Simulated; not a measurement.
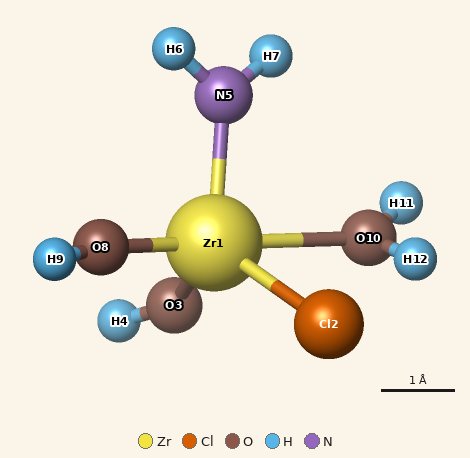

Fig. 1: The input geometry (ball-and-stick view, seen at a tilt; atoms are numbered from 1 in the order of the input). Sticks mark near contacts. Bond lengths as drawn: Cl–Zr 2.48 Å, H–N 1.03 Å, H–O 0.97 to 0.98 Å, N–Zr 2.05 Å and O–Zr 1.92 to 2.38 Å.

## Molecular dynamics, with input and output: ZrNH6ClO3 (part 1 of 5)

ZrNH6ClO3, computed with RKS PBE-D4/def2-SVP.

It belongs to a series of runs on one base structure; here: dynamics from the highest image of the converged band. Figures and captions count atoms from 1; the log counts them from 0 in places.

## Input
```yaml
crystal:
  periodic: [false, false, false]
  atoms:
    - { symbol: Zr, position_ang: [0.113293, -0.026003, 0.234478] }
    - { symbol: Cl, position_ang: [-0.148315, -0.351042, 2.679197] }
    - { symbol: O, position_ang: [1.819254, -0.428702, -0.635528] }
    - { symbol: H, position_ang: [2.221075, -0.872698, -1.396053] }
    - { symbol: "N", position_ang: [-0.871987, 1.560709, -0.616648] }
    - { symbol: H, position_ang: [-1.694889, 1.458552, -1.220564] }
    - { symbol: H, position_ang: [-0.582125, 2.54374, -0.637053] }
    - { symbol: O, position_ang: [-1.072103, -1.412496, -0.371989] }
    - { symbol: H, position_ang: [-1.67651, -2.163347, -0.43782] }
    - { symbol: O, position_ang: [1.354527, 1.6943, 1.311393] }
    - { symbol: H, position_ang: [1.747714, 2.557545, 1.096752] }
    - { symbol: H, position_ang: [1.115465, 1.664941, 2.261932] }
basis:
  gaussian: { orbitals: def2-SVP }
hamiltonian:
  xc: pbe
  dispersion: d4
md:
  timestep: 0.5
  n_steps: 200
  ensemble: nve
  temperature: 100.0
  initial_velocities: maxwell_boltzmann
  seed: 4703
```

Hardware: 4 threads of Arm Neoverse V2, 24 GiB of memory available, shared host.

Command:
```bash
dft run input.yaml --threads 4 --pin off --max-ram 5120MiB --backend cpu --events-out ev --progress --plain --runs-dir out
```

## The program's output
```
Engine: dft, aarch64-unknown-linux-gnu
Functional definition: PBE
  parameter kappa = 0.804
  parameter beta = 0.06672455060314922
  exchange = pbe_x(kappa = kappa, mu = beta*pi^2/3)
  correlation = pbe_c(beta = beta)
1422 factors; their error is unknown
mean field evaluation 1: about -21492.4072 eV, gradient 1.1e2 eV
mean field evaluation 2: about -21264.7485 eV, gradient 3.1e2 eV
mean field evaluation 4: about -21514.2333 eV, gradient 3.4e1 eV
mean field evaluation 8: about -21516.4214 eV, gradient 4.0e-1 eV
mean field evaluation 16: about -21516.3752 eV, gradient 9.0e-4 eV
mean field -21516.37515669 eV, -790.7122026853 hartree, gradient 6.8e-5 eV, S^2 0.000000; 0 other end points of the search recorded, 0 dependent functions left out
the calculation of the forces begins
reference -21516.37525202 eV, -790.7122061889 hartree; 33, 33 occupied and 102, 102 virtual orbitals, 1422 factors
md step     0: t =     0.00 fs  T =   100.0 K  F+E_penalty+E_count = -21516.66349466 eV  E_kin = 0.129260 eV  conserved = -21516.53423466 eV  (31 SCF iters)
these checks for a lower state are left out or cut short: starts, cluster_reference, orbital_swaps, neighbouring_geometries, increment
1422 factors; their error is unknown
mean field -21516.37225726 eV, -790.7120961334 hartree, gradient 2.0e-5 eV, S^2 0.000000; 0 other end points of the search recorded, 0 dependent functions left out
the calculation of the forces begins
reference -21516.37235260 eV, -790.7120996369 hartree; 33, 33 occupied and 102, 102 virtual orbitals, 1422 factors
md step     1: t =     0.50 fs  T =    97.8 K  F+E_penalty+E_count = -21516.66062265 eV  E_kin = 0.126470 eV  conserved = -21516.53415232 eV  (32 SCF iters, 3 dispersion substeps)
[... from here on the SCF iterations and repeated set-up lines of each step are left out, up to the last step ...]
md step     2: t =     1.00 fs  T =    92.0 K  F+E_penalty+E_count = -21516.65283312 eV  E_kin = 0.118865 eV  conserved = -21516.53396840 eV  (32 SCF iters, 3 dispersion substeps)
md step     3: t =     1.50 fs  T =    84.5 K  F+E_penalty+E_count = -21516.64294287 eV  E_kin = 0.109177 eV  conserved = -21516.53376596 eV  (32 SCF iters, 3 dispersion substeps)
md step     4: t =     2.00 fs  T =    77.7 K  F+E_penalty+E_count = -21516.63409565 eV  E_kin = 0.100472 eV  conserved = -21516.53362352 eV  (32 SCF iters, 3 dispersion substeps)
md step     5: t =     2.50 fs  T =    73.4 K  F+E_penalty+E_count = -21516.62852830 eV  E_kin = 0.094941 eV  conserved = -21516.53358697 eV  (32 SCF iters, 3 dispersion substeps)
md step     6: t =     3.00 fs  T =    72.1 K  F+E_penalty+E_count = -21516.62683315 eV  E_kin = 0.093175 eV  conserved = -21516.53365855 eV  (32 SCF iters, 3 dispersion substeps)
md step     7: t =     3.50 fs  T =    72.8 K  F+E_penalty+E_count = -21516.62790841 eV  E_kin = 0.094107 eV  conserved = -21516.53380154 eV  (31 SCF iters, 3 dispersion substeps)
md step     8: t =     4.00 fs  T =    73.9 K  F+E_penalty+E_count = -21516.62953302 eV  E_kin = 0.095578 eV  conserved = -21516.53395550 eV  (32 SCF iters, 3 dispersion substeps)
md step     9: t =     4.50 fs  T =    73.7 K  F+E_penalty+E_count = -21516.62932749 eV  E_kin = 0.095273 eV  conserved = -21516.53405441 eV  (32 SCF iters, 3 dispersion substeps)
md step    10: t =     5.00 fs  T =    71.0 K  F+E_penalty+E_count = -21516.62579586 eV  E_kin = 0.091748 eV  conserved = -21516.53404747 eV  (33 SCF iters, 3 dispersion substeps)
md step    11: t =     5.50 fs  T =    65.9 K  F+E_penalty+E_count = -21516.61911194 eV  E_kin = 0.085191 eV  conserved = -21516.53392136 eV  (33 SCF iters, 3 dispersion substeps)
md step    12: t =     6.00 fs  T =    60.0 K  F+E_penalty+E_count = -21516.61128937 eV  E_kin = 0.077569 eV  conserved = -21516.53372043 eV  (33 SCF iters, 3 dispersion substeps)
md step    13: t =     6.50 fs  T =    55.6 K  F+E_penalty+E_count = -21516.60545631 eV  E_kin = 0.071914 eV  conserved = -21516.53354208 eV  (32 SCF iters, 3 dispersion substeps)
md step    14: t =     7.00 fs  T =    54.8 K  F+E_penalty+E_count = -21516.60434742 eV  E_kin = 0.070857 eV  conserved = -21516.53349005 eV  (32 SCF iters, 3 dispersion substeps)
md step    15: t =     7.50 fs  T =    58.1 K  F+E_penalty+E_count = -21516.60873988 eV  E_kin = 0.075135 eV  conserved = -21516.53360523 eV  (32 SCF iters, 3 dispersion substeps)
md step    16: t =     8.00 fs  T =    64.2 K  F+E_penalty+E_count = -21516.61685394 eV  E_kin = 0.083023 eV  conserved = -21516.53383089 eV  (31 SCF iters, 3 dispersion substeps)
md step    17: t =     8.50 fs  T =    70.5 K  F+E_penalty+E_count = -21516.62521262 eV  E_kin = 0.091164 eV  conserved = -21516.53404875 eV  (32 SCF iters, 3 dispersion substeps)
md step    18: t =     9.00 fs  T =    74.5 K  F+E_penalty+E_count = -21516.63042792 eV  E_kin = 0.096272 eV  conserved = -21516.53415599 eV  (32 SCF iters, 3 dispersion substeps)
md step    19: t =     9.50 fs  T =    74.8 K  F+E_penalty+E_count = -21516.63078226 eV  E_kin = 0.096663 eV  conserved = -21516.53411935 eV  (32 SCF iters, 3 dispersion substeps)
md step    20: t =    10.00 fs  T =    71.8 K  F+E_penalty+E_count = -21516.62677294 eV  E_kin = 0.092795 eV  conserved = -21516.53397800 eV  (32 SCF iters, 3 dispersion substeps)
md step    21: t =    10.50 fs  T =    67.1 K  F+E_penalty+E_count = -21516.62054379 eV  E_kin = 0.086735 eV  conserved = -21516.53380900 eV  (32 SCF iters, 3 dispersion substeps)
md step    22: t =    11.00 fs  T =    62.7 K  F+E_penalty+E_count = -21516.61470507 eV  E_kin = 0.081019 eV  conserved = -21516.53368627 eV  (32 SCF iters, 3 dispersion substeps)
md step    23: t =    11.50 fs  T =    60.0 K  F+E_penalty+E_count = -21516.61117870 eV  E_kin = 0.077527 eV  conserved = -21516.53365166 eV  (32 SCF iters, 3 dispersion substeps)
md step    24: t =    12.00 fs  T =    59.4 K  F+E_penalty+E_count = -21516.61052091 eV  E_kin = 0.076813 eV  conserved = -21516.53370780 eV  (33 SCF iters, 3 dispersion substeps)
md step    25: t =    12.50 fs  T =    60.4 K  F+E_penalty+E_count = -21516.61186093 eV  E_kin = 0.078035 eV  conserved = -21516.53382605 eV  (32 SCF iters, 3 dispersion substeps)
md step    26: t =    13.00 fs  T =    61.4 K  F+E_penalty+E_count = -21516.61334644 eV  E_kin = 0.079386 eV  conserved = -21516.53396053 eV  (33 SCF iters, 3 dispersion substeps)
md step    27: t =    13.50 fs  T =    61.0 K  F+E_penalty+E_count = -21516.61287957 eV  E_kin = 0.078819 eV  conserved = -21516.53406026 eV  (33 SCF iters, 3 dispersion substeps)
md step    28: t =    14.00 fs  T =    57.9 K  F+E_penalty+E_count = -21516.60893649 eV  E_kin = 0.074857 eV  conserved = -21516.53407987 eV  (33 SCF iters, 3 dispersion substeps)
md step    29: t =    14.50 fs  T =    52.1 K  F+E_penalty+E_count = -21516.60127649 eV  E_kin = 0.067281 eV  conserved = -21516.53399558 eV  (32 SCF iters, 3 dispersion substeps)
md step    30: t =    15.00 fs  T =    44.5 K  F+E_penalty+E_count = -21516.59128640 eV  E_kin = 0.057462 eV  conserved = -21516.53382463 eV  (32 SCF iters, 3 dispersion substeps)
md step    31: t =    15.50 fs  T =    37.2 K  F+E_penalty+E_count = -21516.58166820 eV  E_kin = 0.048033 eV  conserved = -21516.53363499 eV  (32 SCF iters, 3 dispersion substeps)
md step    32: t =    16.00 fs  T =    32.4 K  F+E_penalty+E_count = -21516.57536447 eV  E_kin = 0.041843 eV  conserved = -21516.53352146 eV  (33 SCF iters, 3 dispersion substeps)
md step    33: t =    16.50 fs  T =    31.4 K  F+E_penalty+E_count = -21516.57411642 eV  E_kin = 0.040569 eV  conserved = -21516.53354787 eV  (33 SCF iters, 3 dispersion substeps)
md step    34: t =    17.00 fs  T =    33.9 K  F+E_penalty+E_count = -21516.57751506 eV  E_kin = 0.043817 eV  conserved = -21516.53369797 eV  (33 SCF iters, 3 dispersion substeps)
md step    35: t =    17.50 fs  T =    38.2 K  F+E_penalty+E_count = -21516.58325436 eV  E_kin = 0.049371 eV  conserved = -21516.53388297 eV  (33 SCF iters, 3 dispersion substeps)
md step    36: t =    18.00 fs  T =    42.1 K  F+E_penalty+E_count = -21516.58846731 eV  E_kin = 0.054464 eV  conserved = -21516.53400304 eV  (32 SCF iters, 3 dispersion substeps)
md step    37: t =    18.50 fs  T =    44.3 K  F+E_penalty+E_count = -21516.59124281 eV  E_kin = 0.057234 eV  conserved = -21516.53400912 eV  (32 SCF iters, 3 dispersion substeps)
md step    38: t =    19.00 fs  T =    44.5 K  F+E_penalty+E_count = -21516.59140304 eV  E_kin = 0.057483 eV  conserved = -21516.53391961 eV  (32 SCF iters, 3 dispersion substeps)
md step    39: t =    19.50 fs  T =    43.7 K  F+E_penalty+E_count = -21516.59026291 eV  E_kin = 0.056469 eV  conserved = -21516.53379364 eV  (31 SCF iters, 3 dispersion substeps)
md step    40: t =    20.00 fs  T =    43.4 K  F+E_penalty+E_count = -21516.58974245 eV  E_kin = 0.056050 eV  conserved = -21516.53369255 eV  (32 SCF iters, 3 dispersion substeps)
md step    41: t =    20.50 fs  T =    44.7 K  F+E_penalty+E_count = -21516.59141759 eV  E_kin = 0.057764 eV  conserved = -21516.53365320 eV  (32 SCF iters, 3 dispersion substeps)
md step    42: t =    21.00 fs  T =    48.1 K  F+E_penalty+E_count = -21516.59592060 eV  E_kin = 0.062237 eV  conserved = -21516.53368331 eV  (32 SCF iters, 3 dispersion substeps)
md step    43: t =    21.50 fs  T =    53.4 K  F+E_penalty+E_count = -21516.60279232 eV  E_kin = 0.069023 eV  conserved = -21516.53376943 eV  (32 SCF iters, 3 dispersion substeps)
md step    44: t =    22.00 fs  T =    59.4 K  F+E_penalty+E_count = -21516.61068520 eV  E_kin = 0.076799 eV  conserved = -21516.53388580 eV  (33 SCF iters, 3 dispersion substeps)
md step    45: t =    22.50 fs  T =    64.8 K  F+E_penalty+E_count = -21516.61777833 eV  E_kin = 0.083779 eV  conserved = -21516.53399959 eV  (32 SCF iters, 3 dispersion substeps)
md step    46: t =    23.00 fs  T =    68.3 K  F+E_penalty+E_count = -21516.62231513 eV  E_kin = 0.088242 eV  conserved = -21516.53407293 eV  (32 SCF iters, 3 dispersion substeps)
md step    47: t =    23.50 fs  T =    69.0 K  F+E_penalty+E_count = -21516.62320257 eV  E_kin = 0.089131 eV  conserved = -21516.53407207 eV  (32 SCF iters, 3 dispersion substeps)
md step    48: t =    24.00 fs  T =    67.0 K  F+E_penalty+E_count = -21516.62052600 eV  E_kin = 0.086542 eV  conserved = -21516.53398423 eV  (31 SCF iters, 3 dispersion substeps)
md step    49: t =    24.50 fs  T =    63.3 K  F+E_penalty+E_count = -21516.61570970 eV  E_kin = 0.081872 eV  conserved = -21516.53383727 eV  (32 SCF iters, 3 dispersion substeps)
md step    50: t =    25.00 fs  T =    59.8 K  F+E_penalty+E_count = -21516.61105162 eV  E_kin = 0.077352 eV  conserved = -21516.53369951 eV  (31 SCF iters, 3 dispersion substeps)
md step    51: t =    25.50 fs  T =    58.0 K  F+E_penalty+E_count = -21516.60867171 eV  E_kin = 0.075028 eV  conserved = -21516.53364381 eV  (32 SCF iters, 3 dispersion substeps)
md step    52: t =    26.00 fs  T =    58.6 K  F+E_penalty+E_count = -21516.60941937 eV  E_kin = 0.075723 eV  conserved = -21516.53369639 eV  (32 SCF iters, 3 dispersion substeps)
md step    53: t =    26.50 fs  T =    60.9 K  F+E_penalty+E_count = -21516.61248980 eV  E_kin = 0.078675 eV  conserved = -21516.53381524 eV  (32 SCF iters, 3 dispersion substeps)
md step    54: t =    27.00 fs  T =    63.5 K  F+E_penalty+E_count = -21516.61605066 eV  E_kin = 0.082128 eV  conserved = -21516.53392293 eV  (31 SCF iters, 3 dispersion substeps)
md step    55: t =    27.50 fs  T =    65.3 K  F+E_penalty+E_count = -21516.61840616 eV  E_kin = 0.084445 eV  conserved = -21516.53396161 eV  (32 SCF iters, 3 dispersion substeps)
md step    56: t =    28.00 fs  T =    65.7 K  F+E_penalty+E_count = -21516.61889222 eV  E_kin = 0.084970 eV  conserved = -21516.53392265 eV  (32 SCF iters, 3 dispersion substeps)
md step    57: t =    28.50 fs  T =    65.1 K  F+E_penalty+E_count = -21516.61804825 eV  E_kin = 0.084213 eV  conserved = -21516.53383574 eV  (31 SCF iters, 3 dispersion substeps)
md step    58: t =    29.00 fs  T =    64.6 K  F+E_penalty+E_count = -21516.61719292 eV  E_kin = 0.083452 eV  conserved = -21516.53374112 eV  (31 SCF iters, 3 dispersion substeps)
md step    59: t =    29.50 fs  T =    65.1 K  F+E_penalty+E_count = -21516.61780495 eV  E_kin = 0.084134 eV  conserved = -21516.53367075 eV  (31 SCF iters, 3 dispersion substeps)
md step    60: t =    30.00 fs  T =    67.6 K  F+E_penalty+E_count = -21516.62101019 eV  E_kin = 0.087367 eV  conserved = -21516.53364338 eV  (31 SCF iters, 3 dispersion substeps)
md step    61: t =    30.50 fs  T =    72.4 K  F+E_penalty+E_count = -21516.62726376 eV  E_kin = 0.093596 eV  conserved = -21516.53366771 eV  (31 SCF iters, 3 dispersion substeps)
md step    62: t =    31.00 fs  T =    79.3 K  F+E_penalty+E_count = -21516.63620303 eV  E_kin = 0.102460 eV  conserved = -21516.53374278 eV  (31 SCF iters, 3 dispersion substeps)
md step    63: t =    31.50 fs  T =    87.3 K  F+E_penalty+E_count = -21516.64666975 eV  E_kin = 0.112815 eV  conserved = -21516.53385433 eV  (31 SCF iters, 3 dispersion substeps)
md step    64: t =    32.00 fs  T =    95.1 K  F+E_penalty+E_count = -21516.65695021 eV  E_kin = 0.122978 eV  conserved = -21516.53397186 eV  (31 SCF iters, 3 dispersion substeps)
md step    65: t =    32.50 fs  T =   101.5 K  F+E_penalty+E_count = -21516.66526653 eV  E_kin = 0.131214 eV  conserved = -21516.53405236 eV  (31 SCF iters, 3 dispersion substeps)
md step    66: t =    33.00 fs  T =   105.5 K  F+E_penalty+E_count = -21516.67043763 eV  E_kin = 0.136380 eV  conserved = -21516.53405767 eV  (31 SCF iters, 3 dispersion substeps)
md step    67: t =    33.50 fs  T =   107.1 K  F+E_penalty+E_count = -21516.67244623 eV  E_kin = 0.138468 eV  conserved = -21516.53397867 eV  (31 SCF iters, 3 dispersion substeps)
md step    68: t =    34.00 fs  T =   107.3 K  F+E_penalty+E_count = -21516.67254561 eV  E_kin = 0.138694 eV  conserved = -21516.53385177 eV  (31 SCF iters, 3 dispersion substeps)
md step    69: t =    34.50 fs  T =   107.5 K  F+E_penalty+E_count = -21516.67268275 eV  E_kin = 0.138937 eV  conserved = -21516.53374602 eV  (31 SCF iters, 3 dispersion substeps)
md step    70: t =    35.00 fs  T =   108.9 K  F+E_penalty+E_count = -21516.67445103 eV  E_kin = 0.140730 eV  conserved = -21516.53372055 eV  (30 SCF iters, 3 dispersion substeps)
md step    71: t =    35.50 fs  T =   111.7 K  F+E_penalty+E_count = -21516.67820656 eV  E_kin = 0.144422 eV  conserved = -21516.53378414 eV  (31 SCF iters, 3 dispersion substeps)
md step    72: t =    36.00 fs  T =   115.3 K  F+E_penalty+E_count = -21516.68293573 eV  E_kin = 0.149042 eV  conserved = -21516.53389364 eV  (31 SCF iters, 3 dispersion substeps)
md step    73: t =    36.50 fs  T =   118.3 K  F+E_penalty+E_count = -21516.68690090 eV  E_kin = 0.152912 eV  conserved = -21516.53398933 eV  (31 SCF iters, 3 dispersion substeps)
md step    74: t =    37.00 fs  T =   119.5 K  F+E_penalty+E_count = -21516.68855727 eV  E_kin = 0.154526 eV  conserved = -21516.53403080 eV  (31 SCF iters, 3 dispersion substeps)
md step    75: t =    37.50 fs  T =   118.5 K  F+E_penalty+E_count = -21516.68720592 eV  E_kin = 0.153199 eV  conserved = -21516.53400699 eV  (31 SCF iters, 3 dispersion substeps)
md step    76: t =    38.00 fs  T =   115.5 K  F+E_penalty+E_count = -21516.68319822 eV  E_kin = 0.149270 eV  conserved = -21516.53392844 eV  (31 SCF iters, 3 dispersion substeps)
md step    77: t =    38.50 fs  T =   111.4 K  F+E_penalty+E_count = -21516.67778404 eV  E_kin = 0.143965 eV  conserved = -21516.53381870 eV  (31 SCF iters, 3 dispersion substeps)
md step    78: t =    39.00 fs  T =   107.6 K  F+E_penalty+E_count = -21516.67273537 eV  E_kin = 0.139026 eV  conserved = -21516.53370933 eV  (31 SCF iters, 3 dispersion substeps)
md step    79: t =    39.50 fs  T =   105.4 K  F+E_penalty+E_count = -21516.66982814 eV  E_kin = 0.136193 eV  conserved = -21516.53363556 eV  (31 SCF iters, 3 dispersion substeps)
md step    80: t =    40.00 fs  T =   105.7 K  F+E_penalty+E_count = -21516.67027447 eV  E_kin = 0.136649 eV  conserved = -21516.53362597 eV  (32 SCF iters, 3 dispersion substeps)
md step    81: t =    40.50 fs  T =   108.8 K  F+E_penalty+E_count = -21516.67427145 eV  E_kin = 0.140582 eV  conserved = -21516.53368954 eV  (31 SCF iters, 3 dispersion substeps)
md step    82: t =    41.00 fs  T =   113.8 K  F+E_penalty+E_count = -21516.68086271 eV  E_kin = 0.147055 eV  conserved = -21516.53380801 eV  (31 SCF iters, 3 dispersion substeps)
md step    83: t =    41.50 fs  T =   119.4 K  F+E_penalty+E_count = -21516.68823403 eV  E_kin = 0.154297 eV  conserved = -21516.53393672 eV  (31 SCF iters, 3 dispersion substeps)
md step    84: t =    42.00 fs  T =   124.1 K  F+E_penalty+E_count = -21516.69440943 eV  E_kin = 0.160389 eV  conserved = -21516.53402038 eV  (31 SCF iters, 3 dispersion substeps)
md step    85: t =    42.50 fs  T =   126.9 K  F+E_penalty+E_count = -21516.69810458 eV  E_kin = 0.164087 eV  conserved = -21516.53401802 eV  (31 SCF iters, 3 dispersion substeps)
md step    86: t =    43.00 fs  T =   128.0 K  F+E_penalty+E_count = -21516.69934145 eV  E_kin = 0.165412 eV  conserved = -21516.53392992 eV  (32 SCF iters, 3 dispersion substeps)
md step    87: t =    43.50 fs  T =   128.1 K  F+E_penalty+E_count = -21516.69943244 eV  E_kin = 0.165628 eV  conserved = -21516.53380417 eV  (32 SCF iters, 3 dispersion substeps)
md step    88: t =    44.00 fs  T =   128.8 K  F+E_penalty+E_count = -21516.70024009 eV  E_kin = 0.166526 eV  conserved = -21516.53371388 eV  (31 SCF iters, 3 dispersion substeps)
md step    89: t =    44.50 fs  T =   131.0 K  F+E_penalty+E_count = -21516.70307906 eV  E_kin = 0.169367 eV  conserved = -21516.53371189 eV  (31 SCF iters, 3 dispersion substeps)
md step    90: t =    45.00 fs  T =   134.7 K  F+E_penalty+E_count = -21516.70792059 eV  E_kin = 0.174120 eV  conserved = -21516.53380038 eV  (30 SCF iters, 3 dispersion substeps)
md step    91: t =    45.50 fs  T =   138.8 K  F+E_penalty+E_count = -21516.71335637 eV  E_kin = 0.179421 eV  conserved = -21516.53393566 eV  (31 SCF iters, 3 dispersion substeps)
md step    92: t =    46.00 fs  T =   141.7 K  F+E_penalty+E_count = -21516.71726163 eV  E_kin = 0.183204 eV  conserved = -21516.53405810 eV  (31 SCF iters, 3 dispersion substeps)
md step    93: t =    46.50 fs  T =   142.0 K  F+E_penalty+E_count = -21516.71772276 eV  E_kin = 0.183603 eV  conserved = -21516.53411978 eV  (31 SCF iters, 3 dispersion substeps)
md step    94: t =    47.00 fs  T =   139.0 K  F+E_penalty+E_count = -21516.71379550 eV  E_kin = 0.179697 eV  conserved = -21516.53409893 eV  (31 SCF iters, 3 dispersion substeps)
md step    95: t =    47.50 fs  T =   133.0 K  F+E_penalty+E_count = -21516.70585430 eV  E_kin = 0.171852 eV  conserved = -21516.53400265 eV  (31 SCF iters, 3 dispersion substeps)
md step    96: t =    48.00 fs  T =   125.0 K  F+E_penalty+E_count = -21516.69547548 eV  E_kin = 0.161612 eV  conserved = -21516.53386367 eV  (31 SCF iters, 3 dispersion substeps)
md step    97: t =    48.50 fs  T =   117.0 K  F+E_penalty+E_count = -21516.68491522 eV  E_kin = 0.151186 eV  conserved = -21516.53372916 eV  (31 SCF iters, 3 dispersion substeps)
md step    98: t =    49.00 fs  T =   110.4 K  F+E_penalty+E_count = -21516.67635496 eV  E_kin = 0.142709 eV  conserved = -21516.53364548 eV  (31 SCF iters, 3 dispersion substeps)
md step    99: t =    49.50 fs  T =   106.4 K  F+E_penalty+E_count = -21516.67116290 eV  E_kin = 0.137521 eV  conserved = -21516.53364181 eV  (31 SCF iters, 3 dispersion substeps)
md step   100: t =    50.00 fs  T =   105.0 K  F+E_penalty+E_count = -21516.66943261 eV  E_kin = 0.135714 eV  conserved = -21516.53371840 eV  (31 SCF iters, 3 dispersion substeps)
md step   101: t =    50.50 fs  T =   105.3 K  F+E_penalty+E_count = -21516.66998386 eV  E_kin = 0.136140 eV  conserved = -21516.53384365 eV  (31 SCF iters, 3 dispersion substeps)
md step   102: t =    51.00 fs  T =   105.9 K  F+E_penalty+E_count = -21516.67086536 eV  E_kin = 0.136903 eV  conserved = -21516.53396242 eV  (31 SCF iters, 3 dispersion substeps)
```

Timing: the PBE-D4/def2-SVP dynamics run behind this (12 atoms in its input) took 5.8 min of wall time on 4 threads of Arm Neoverse V2. The machine was shared, so the time is rough. The program was a development build.
